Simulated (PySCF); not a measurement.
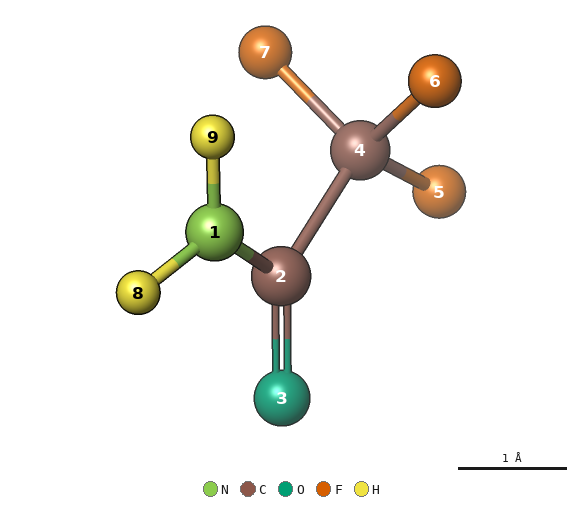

Orthographic view. Depth is shown by fading: the farther an atom, the more it takes the colour of the background. Geometry: a frame of a GFN2-xTB molecular-dynamics simulation, not a minimum.

Write a MOL file (V2000) with the atoms in numerical order, bonds sorted by atom number with the orders drawn, and coordinates in the frame of the picture: x right, y up, z towards the viewer, origin at the mean position.

```
C2H2F3NO
                    3D

  9  8  0  0  0  0  0  0  0  0999 V2000
   -0.7200   -0.2900    1.0600 N   0  0  0  0  0  0  0  0  0  0  0  0
   -0.1000   -0.7000   -0.0100 C   0  0  0  0  0  0  0  0  0  0  0  0
   -0.0900   -1.8300   -0.4000 O   0  0  0  0  0  0  0  0  0  0  0  0
    0.6300    0.4700   -0.7600 C   0  0  0  0  0  0  0  0  0  0  0  0
    1.3700    0.0900   -1.7800 F   0  0  0  0  0  0  0  0  0  0  0  0
    1.3300    1.1200    0.1100 F   0  0  0  0  0  0  0  0  0  0  0  0
   -0.2500    1.3800   -1.1900 F   0  0  0  0  0  0  0  0  0  0  0  0
   -1.4300   -0.8500    1.5400 H   0  0  0  0  0  0  0  0  0  0  0  0
   -0.7400    0.6000    1.4300 H   0  0  0  0  0  0  0  0  0  0  0  0
  1  2  1  0
  1  8  1  0
  1  9  1  0
  2  3  2  0
  2  4  1  0
  4  5  1  0
  4  6  1  0
  4  7  1  0
M  END
```

Time and hardware: the PBE0/pcSseg-1 NMR shielding run behind this (9 atoms in its input) took 22 s of wall time on one thread (processor not recorded).
